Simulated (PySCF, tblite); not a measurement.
# Si3H8O: deprotonation, part 3 of 4

tblite 0.8.0 and PySCF 2.14.0. Atoms count from 0. Earlier steps stand in the parts before.

### 14 Optimising the geometry at PBE0-D3(BJ)/def2-SVP

This step treats Si3H7O−, `[SiH3]O[SiH-][SiH3]`.

The job: settings as JSON, then the geometry in Å.

```
{"job": {"xc": "PBE0", "basis": "def2-SVP", "d3": "d3bj", "grid": 1, "kind": "geom"}, "charge": -1, "multiplicity": 1}
Si     2.090070    -0.268960     0.472306
O      1.127022     0.420437    -0.554062
Si    -0.460046     0.349389    -1.308587
Si    -1.951632     0.065120     0.345721
H      2.643606    -1.546642    -0.022818
H      1.464369    -0.551202     1.778419
H      3.213964     0.664512     0.682267
H     -0.308311    -1.060842    -1.864068
H     -2.068503     1.329077     1.131373
H     -3.274574     0.032452    -0.353314
H     -2.249721    -0.893797     1.458651
```

The program printed:

```text
step   0  E = -947.18487812  max force = 0.025638
step   1  E = -947.19632740  max force = 0.008313
step   2  E = -947.19781224  max force = 0.003519
step   3  E = -947.19827689  max force = 0.001151
step   4  E = -947.19853056  max force = 0.002598
step   5  E = -947.19866235  max force = 0.001733
step   6  E = -947.19873635  max force = 0.000768
step   7  E = -947.19875897  max force = 0.000254
step   8  E = -947.19876823  max force = 0.000319
optimisation converged
```

It took 28 s on 1 thread of Arm Neoverse V2, shared host.

Along the way:

```csv
step,energy from step 0 (eV),largest force component (eV/Å)
0,0.0000,1.3184
1,-0.3116,0.4275
2,-0.3520,0.1810
3,-0.3646,0.0592
4,-0.3715,0.1336
5,-0.3751,0.0891
6,-0.3771,0.0395
7,-0.3777,0.0131
8,-0.3780,0.0164
```

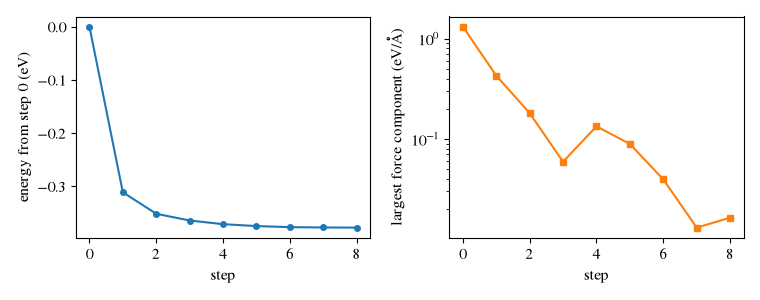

Energy and largest force along the relaxation.

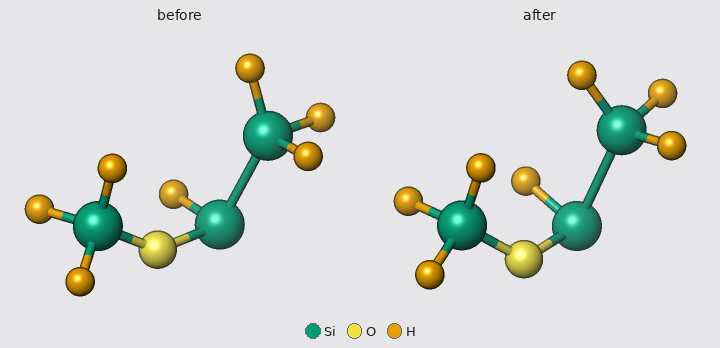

Before and after, at one scale.

Distances of close pairs at the start and the end, largest changes first:

```csv
bond,before (Å),after (Å),change (Å)
Si2–Si3,2.246,2.412,+0.166
Si0–O1,1.567,1.628,+0.061
Si2–H7,1.523,1.560,+0.037
Si0–H6,1.476,1.509,+0.033
Si0–H5,1.475,1.505,+0.029
Si0–H4,1.478,1.506,+0.029
O1–Si2,1.759,1.786,+0.028
Si3–H8,1.493,1.517,+0.025
```

The next job starts from the end point, and lists it.

```csv
at the end point,value
point group (found at 0.08 Å tolerance),C1
"rotational constants (GHz, main isotopes)","5.191, 1.767, 1.410"
```

### 15 Single point (Si3H7O−, [SiH3]O[SiH-][SiH3]): M06-2X/ma-def2-TZVP

Geometry: PBE0-D3(BJ)/def2-SVP.

The job: settings as JSON, then the geometry in Å.

```
{"job": {"kind": "sp", "xc": "M06-2X", "basis": "ma-def2-TZVP", "grid": 3}, "charge": -1, "multiplicity": 1}
Si     1.980617    -0.151871     0.363689
O      1.118614     0.743945    -0.687178
Si    -0.444373     0.391317    -1.477229
Si    -1.904797     0.046114     0.410728
H      2.351142    -1.518160    -0.151569
H      1.293350    -0.366347     1.685113
H      3.285703     0.535143     0.680870
H     -0.286331    -1.154490    -1.617805
H     -2.262044     1.314682     1.162910
H     -3.247258    -0.407047    -0.134509
H     -1.667047    -0.931842     1.552541
```

The program printed:

```text
coarse grid: 41720 points
cycle   1  E = -947.8485745019  dE = -2.078e-01  |g| = 7.036e-01  |ddm| = 2.313e+00
cycle   2  E = -947.7228840213  dE =  1.257e-01  |g| = 1.104e+00  |ddm| = 1.156e+00
cycle   3  E = -947.9520289805  dE = -2.291e-01  |g| = 5.243e-02  |ddm| = 6.692e-01
cycle   4  E = -947.9527547206  dE = -7.257e-04  |g| = 1.741e-02  |ddm| = 1.022e-01
cycle   5  E = -947.9528678384  dE = -1.131e-04  |g| = 5.210e-03  |ddm| = 3.443e-02
cycle   6  E = -947.9528776626  dE = -9.824e-06  |g| = 1.043e-03  |ddm| = 1.017e-02
final grid: 140280 points
cycle   7  E = -947.9522402695  dE = -1.588e-05  |g| = 2.348e-03  |ddm| = 1.929e-02
cycle   8  E = -947.9522406369  dE = -3.674e-07  |g| = 2.476e-03  |ddm| = 4.205e-03
cycle   9  E = -947.9522417391  dE = -1.102e-06  |g| = 5.492e-04  |ddm| = 1.536e-03
cycle  10  E = -947.9522418058  dE = -6.670e-08  |g| = 1.443e-04  |ddm| = 6.969e-04
cycle  11  E = -947.9522418163  dE = -1.055e-08  |g| = 4.200e-05  |ddm| = 4.145e-04
cycle  12  E = -947.9522418172  dE = -8.517e-10  |g| = 8.029e-06  |ddm| = 1.240e-04
converged SCF energy = -947.9522418172
```

Wall time 18 s (1 thread of Arm Neoverse V2, shared host); peak memory 0.66 GiB.

### 16 Single point (Si₃H₇O−, [SiH3]O[SiH-][SiH3]): M06-2X/ma-def2-TZVP in diethylether

Geometry: PBE0-D3(BJ)/def2-SVP.

The job, as its differences from that of step 15:

```diff
@@ -1,2 +1,2 @@
-{"job": {"kind": "sp", "xc": "M06-2X", "basis": "ma-def2-TZVP", "grid": 3}, "charge": -1, "multiplicity": 1}
+{"job": {"kind": "sp", "xc": "M06-2X", "basis": "ma-def2-TZVP", "grid": 3, "solvent": "diethylether"}, "charge": -1, "multiplicity": 1}
 Si     1.980617    -0.151871     0.363689
```

The program printed:

```text
final grid: 140280 points
cycle   1  E = -948.0077407484  dE = -8.322e-04  |g| = 1.490e-02  |ddm| = 2.087e-01
cycle   2  E = -948.0077726447  dE = -3.190e-05  |g| = 1.657e-02  |ddm| = 5.132e-02
cycle   3  E = -948.0078271228  dE = -5.448e-05  |g| = 3.055e-03  |ddm| = 1.341e-02
cycle   4  E = -948.0078295673  dE = -2.445e-06  |g| = 1.038e-03  |ddm| = 6.330e-03
cycle   5  E = -948.0078300732  dE = -5.059e-07  |g| = 1.958e-04  |ddm| = 3.492e-03
cycle   6  E = -948.0078301005  dE = -2.730e-08  |g| = 4.726e-05  |ddm| = 8.926e-04
cycle   7  E = -948.0078301025  dE = -2.035e-09  |g| = 1.512e-05  |ddm| = 2.636e-04
converged SCF energy = -948.0078301025
```

It took 16 s on 1 thread of Arm Neoverse V2, shared host; peak memory 0.67 GiB.

### 17 Optimising the geometry with GFN2-xTB

This step treats Si₃H₇O−, `[SiH2-]O[SiH2][SiH3]`.

The job: settings as JSON, then the geometry in Å.

```
{"job": {"kind": "relax", "xc": "GFN2-xTB", "basis": "xTB"}, "charge": -1, "multiplicity": 1}
Si     2.152900    -0.279100     0.579800
O      1.043400    -0.434000    -0.681200
Si    -0.369500     0.091300    -1.285200
Si    -2.029300     0.168300     0.371800
H      1.412700    -0.280700     1.907100
H      2.872600     1.012000     0.441500
H     -0.209800     1.473300    -1.880800
H     -0.780700    -0.819900    -2.380000
H     -1.625400     1.108900     1.468000
H     -3.346700     0.585600    -0.179700
H     -2.197600    -1.205600     0.996300
```

The program printed:

```text
step      E/eV     max force
  0    -354.54038    2.073
  1    -354.67788    1.368
  2    -354.79814    1.332
  3    -354.85811    0.851
  4    -354.89564    0.583
  5    -354.91960    0.636
  6    -354.93385    0.473
  7    -354.94415    0.264
  8    -354.94876    0.193
  9    -354.95146    0.188
 10    -354.95422    0.162
 11    -354.95775    0.234
 12    -354.96217    0.225
 13    -354.96600    0.189
 14    -354.96821    0.098
 15    -354.96931    0.102
 16    -354.97057    0.133
 17    -354.97232    0.121
 18    -354.97419    0.133
 19    -354.97590    0.127
 20    -354.97727    0.083
 21    -354.97834    0.076
 22    -354.97933    0.089
 23    -354.98037    0.094
 24    -354.98143    0.088
 25    -354.98245    0.097
 26    -354.98338    0.090
 27    -354.98421    0.094
 28    -354.98500    0.090
 29    -354.98566    0.073
 30    -354.98612    0.053
 31    -354.98642    0.050
 32    -354.98668    0.058
 33    -354.98705    0.059
 34    -354.98756    0.070
 35    -354.98808    0.073
 36    -354.98845    0.049
 37    -354.98867    0.042
 38    -354.98889    0.052
 39    -354.98920    0.065
 40    -354.98970    0.096
 41    -354.99037    0.104
 42    -354.99107    0.074
 43    -354.99156    0.051
 44    -354.99179    0.033
 45    -354.99189    0.029
 46    -354.99199    0.032
 47    -354.99213    0.037
 48    -354.99233    0.042
 49    -354.99252    0.036
 50    -354.99263    0.021
 51    -354.99267    0.014
 52    -354.99269    0.014
 53    -354.99271    0.015
 54    -354.99274    0.017
 55    -354.99280    0.023
 56    -354.99291    0.032
 57    -354.99306    0.036
 58    -354.99321    0.030
 59    -354.99331    0.030
 60    -354.99341    0.032
 61    -354.99360    0.059
 62    -354.99401    0.099
 63    -354.99483    0.141
 64    -354.99589    0.148
 65    -354.99681    0.085
 66    -354.99738    0.043
 67    -354.99760    0.041
 68    -354.99789    0.052
 69    -354.99833    0.064
 70    -354.99868    0.044
 71    -354.99888    0.043
 72    -354.99908    0.019
 73    -354.99913    0.014
 74    -354.99915    0.014
 75    -354.99918    0.012
 76    -354.99920    0.012
 77    -354.99924    0.012
 78    -354.99927    0.015
 79    -354.99930    0.013
 80    -354.99932    0.011
 81    -354.99933    0.009
```

The steps of the relaxation: (not every step is listed)

```csv
step,energy from step 0 (eV),largest force (eV/Å)
0,0.0000,2.0734
1,-0.1375,1.3677
2,-0.2578,1.3319
3,-0.3177,0.8509
4,-0.3553,0.5830
5,-0.3792,0.6359
6,-0.3935,0.4731
7,-0.4038,0.2635
8,-0.4084,0.1925
14,-0.4278,0.0981
20,-0.4369,0.0829
26,-0.4430,0.0902
32,-0.4463,0.0581
38,-0.4485,0.0524
44,-0.4514,0.0326
50,-0.4522,0.0211
56,-0.4525,0.0319
62,-0.4536,0.0985
68,-0.4575,0.0525
74,-0.4588,0.0136
76,-0.4588,0.0115
77,-0.4589,0.0124
78,-0.4589,0.0146
79,-0.4589,0.0133
80,-0.4589,0.0112
81,-0.4589,0.0086
```

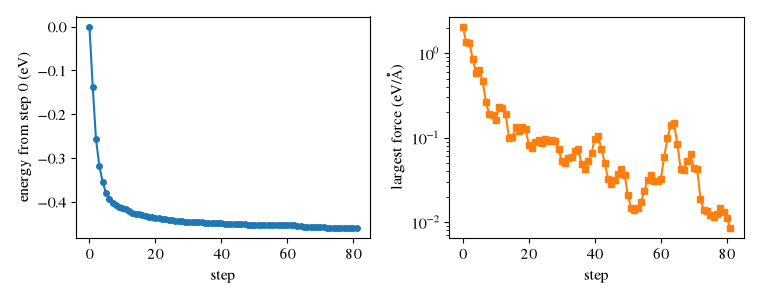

Energy and force, step by step.

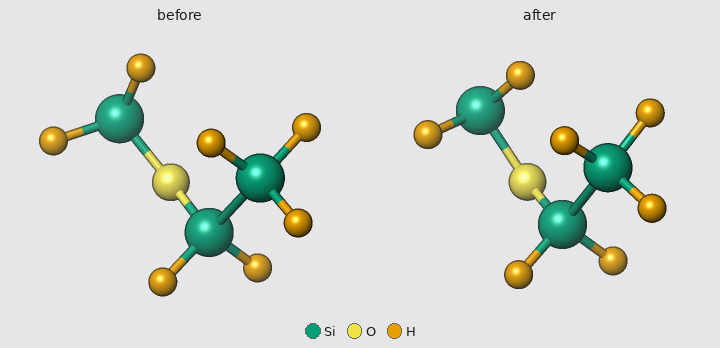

Before and after, at one scale.

Distances of close pairs at the start and the end, largest changes first:

```csv
bond,before (Å),after (Å),change (Å)
Si0–O1,1.687,1.765,+0.078
O1–Si2,1.624,1.565,-0.059
Si2–Si3,2.347,2.288,-0.058
Si3–H10,1.519,1.473,-0.046
Si3–H8,1.500,1.472,-0.027
Si2–H6,1.513,1.489,-0.025
Si0–H5,1.485,1.507,+0.022
Si2–H7,1.483,1.486,+0.003
```

The end geometry stands in the next job.

### 18 Harmonic vibrations with GFN2-xTB

The job: settings as JSON, then the geometry in Å.

```
{"job": {"kind": "ir", "xc": "GFN2-xTB", "basis": "xTB"}, "charge": -1, "multiplicity": 1}
Si     2.148348    -0.373047     0.578853
O      1.141857    -0.488174    -0.866686
Si    -0.252185     0.091430    -1.279040
Si    -1.786165     0.198314     0.415333
H      1.027738    -0.481267     1.596726
H      2.298101     1.125616     0.616023
H     -0.130301     1.441275    -1.895169
H     -0.745226    -0.793109    -2.366518
H     -1.624028     1.250816     1.432283
H     -3.159201     0.473017    -0.082337
H     -1.996317    -1.024764     1.208350
```

The program printed:

```text
mode    cm-1     km/mol
  1      54.2      0.87
  2      76.4      4.77
  3     104.2      0.49
  4     127.9      0.76
  5     212.1      6.08
  6     372.6     48.34
  7     412.3     35.69
  8     430.4    115.56
  9     493.2     20.59
 10     499.7     13.81
 11     639.1      9.55
 12     661.3     71.28
 13     730.6    333.35
 14     763.7    791.94
 15     827.3    268.54
 16     855.6     25.10
 17     867.2    266.09
 18     873.2    164.31
 19     923.9    320.70
 20    1097.1    310.73
 21    1647.7   1207.15
 22    1774.8    493.83
 23    1981.3    705.92
 24    2027.6    233.18
 25    2038.0    753.01
 26    2150.1    609.85
 27    2165.3    228.56
ZPE 148.377  H(298)-E 173.319  G(298)-E 62.681 kJ/mol  S 371.08 J/(mol K)
```

The strongest bands and the atoms that carry them (share of the mass-weighted mode):

```csv
cm⁻¹,km/mol,atoms
731,333.4,"H5 48 %, H4 37 %"
764,791.9,"H6 33 %, H7 33 %"
924,320.7,"H4 46 %, H5 45 %"
1648,1207.2,H4 86 %
1775,493.8,"H5 87 %, H4 10 %"
1981,705.9,"H6 66 %, H7 29 %"
2038,753.0,H9 88 %
2150,609.9,"H10 55 %, H8 40 %"
```

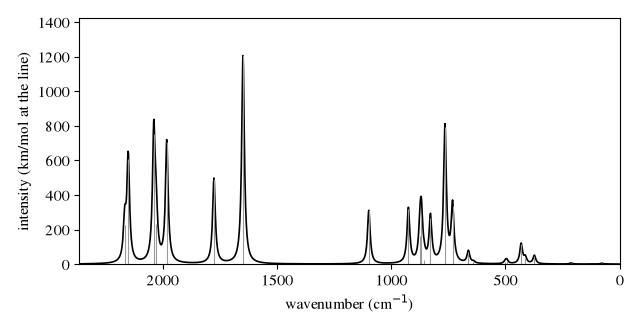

The infrared spectrum from these modes, unscaled. Lines are broadened to a width of 14 cm⁻¹ (Lorentzian).

### 19 Geometry optimisation at PBE0-D3(BJ)/def2-SVP

This step treats Si₃H₇O−, `[SiH2-]O[SiH2][SiH3]`.

The job, as its differences from that of step 18:

```diff
@@ -1,2 +1,2 @@
-{"job": {"kind": "ir", "xc": "GFN2-xTB", "basis": "xTB"}, "charge": -1, "multiplicity": 1}
+{"job": {"xc": "PBE0", "basis": "def2-SVP", "d3": "d3bj", "grid": 1, "kind": "geom"}, "charge": -1, "multiplicity": 1}
 Si     2.148348    -0.373047     0.578853
```

The program printed:

```text
step   0  E = -947.17523156  max force = 0.034623
step   1  E = -947.18645000  max force = 0.008644
step   2  E = -947.18746797  max force = 0.003592
step   3  E = -947.18773659  max force = 0.001280
step   4  E = -947.18792031  max force = 0.001832
step   5  E = -947.18807063  max force = 0.002036
step   6  E = -947.18809586  max force = 0.000541
step   7  E = -947.18810328  max force = 0.000149
optimisation converged
```

Wall time 25 s (1 thread of Arm Neoverse V2, shared host).

Along the way:

```csv
step,energy from step 0 (eV),largest force component (eV/Å)
0,0.0000,1.7804
1,-0.3053,0.4445
2,-0.3330,0.1847
3,-0.3403,0.0658
4,-0.3453,0.0942
5,-0.3494,0.1047
6,-0.3501,0.0278
7,-0.3503,0.0077
```

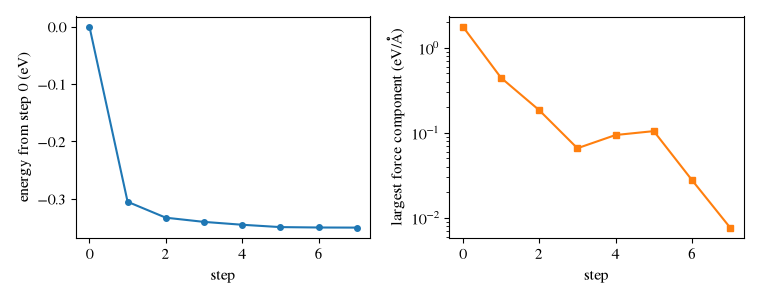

Energy and force, step by step.

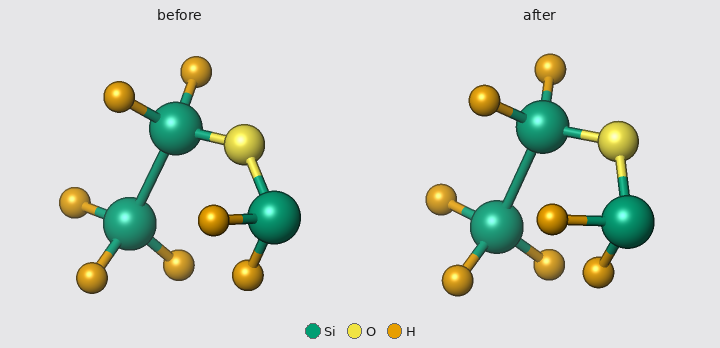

Before and after, at one scale.

Distances of close pairs at the start and the end, largest changes first:

```csv
bond,before (Å),after (Å),change (Å)
Si2–Si3,2.288,2.357,+0.069
O1–Si2,1.565,1.631,+0.066
Si0–H5,1.507,1.569,+0.063
Si0–H4,1.518,1.577,+0.059
Si0–O1,1.765,1.804,+0.038
Si3–H9,1.486,1.522,+0.036
Si2–H7,1.486,1.514,+0.028
Si3–H10,1.473,1.500,+0.028
```

The final coordinates are the input of the step that follows.

```csv
at the end point,value
point group (found at 0.08 Å tolerance),C1
"rotational constants (GHz, main isotopes)","4.885, 1.998, 1.519"
```

### 20 Single point (Si₃H₇O−, [SiH2-]O[SiH2][SiH3]): M06-2X/ma-def2-TZVP

Geometry: PBE0-D3(BJ)/def2-SVP.

The job: settings as JSON, then the geometry in Å.

```
{"job": {"kind": "sp", "xc": "M06-2X", "basis": "ma-def2-TZVP", "grid": 3}, "charge": -1, "multiplicity": 1}
Si     2.056476    -0.258408     0.654224
O      1.275448    -0.690811    -0.912953
Si    -0.126748     0.046991    -1.298815
Si    -1.660866     0.155685     0.486911
H      0.753073    -0.435242     1.524118
H      1.791374     1.285274     0.558578
H      0.022904     1.457965    -1.814227
H     -0.825016    -0.692502    -2.420784
H     -1.479424     1.251671     1.491458
H     -3.021545     0.444217    -0.130070
H     -1.859334    -1.142262     1.212845
```

The program printed:

```text
coarse grid: 41720 points
cycle   1  E = -947.8282272424  dE = -1.480e-01  |g| = 7.212e-01  |ddm| = 2.318e+00
cycle   2  E = -947.6809557955  dE =  1.473e-01  |g| = 1.166e+00  |ddm| = 1.400e+00
cycle   3  E = -947.9409195125  dE = -2.600e-01  |g| = 5.576e-02  |ddm| = 8.471e-01
cycle   4  E = -947.9417542025  dE = -8.347e-04  |g| = 1.787e-02  |ddm| = 1.047e-01
cycle   5  E = -947.9418698042  dE = -1.156e-04  |g| = 4.891e-03  |ddm| = 3.346e-02
cycle   6  E = -947.9418779437  dE = -8.140e-06  |g| = 9.665e-04  |ddm| = 9.648e-03
final grid: 140280 points
cycle   7  E = -947.9411535707  dE = -1.537e-05  |g| = 1.884e-03  |ddm| = 1.743e-02
cycle   8  E = -947.9411541165  dE = -5.458e-07  |g| = 1.473e-03  |ddm| = 3.310e-03
cycle   9  E = -947.9411544758  dE = -3.594e-07  |g| = 5.345e-04  |ddm| = 1.175e-03
cycle  10  E = -947.9411545307  dE = -5.488e-08  |g| = 1.308e-04  |ddm| = 4.431e-04
cycle  11  E = -947.9411545377  dE = -6.985e-09  |g| = 3.292e-05  |ddm| = 3.044e-04
converged SCF energy = -947.9411545377
```

Run time: 17 s. Hardware: 1 thread of Arm Neoverse V2, shared host; peak memory 0.67 GiB.

### 21 Single point (Si₃H₇O−, [SiH2-]O[SiH2][SiH3]): M06-2X/ma-def2-TZVP in diethylether

Geometry: PBE0-D3(BJ)/def2-SVP.

The job, as its differences from that of step 20:

```diff
@@ -1,2 +1,2 @@
-{"job": {"kind": "sp", "xc": "M06-2X", "basis": "ma-def2-TZVP", "grid": 3}, "charge": -1, "multiplicity": 1}
+{"job": {"kind": "sp", "xc": "M06-2X", "basis": "ma-def2-TZVP", "grid": 3, "solvent": "diethylether"}, "charge": -1, "multiplicity": 1}
 Si     2.056476    -0.258408     0.654224
```

The program printed:

```text
final grid: 140280 points
cycle   1  E = -947.9991773211  dE = -1.124e-03  |g| = 1.749e-02  |ddm| = 2.358e-01
cycle   2  E = -947.9992217630  dE = -4.444e-05  |g| = 1.927e-02  |ddm| = 5.538e-02
cycle   3  E = -947.9992917943  dE = -7.003e-05  |g| = 3.795e-03  |ddm| = 1.378e-02
cycle   4  E = -947.9992953674  dE = -3.573e-06  |g| = 1.044e-03  |ddm| = 6.734e-03
cycle   5  E = -947.9992959070  dE = -5.396e-07  |g| = 1.919e-04  |ddm| = 3.649e-03
cycle   6  E = -947.9992959283  dE = -2.125e-08  |g| = 3.144e-05  |ddm| = 7.068e-04
cycle   7  E = -947.9992959295  dE = -1.210e-09  |g| = 8.621e-06  |ddm| = 1.937e-04
converged SCF energy = -947.9992959295
```

Run time: 16 s. Hardware: 1 thread of Arm Neoverse V2, shared host; peak memory 0.69 GiB.

(Continued in part 4 of 4.)
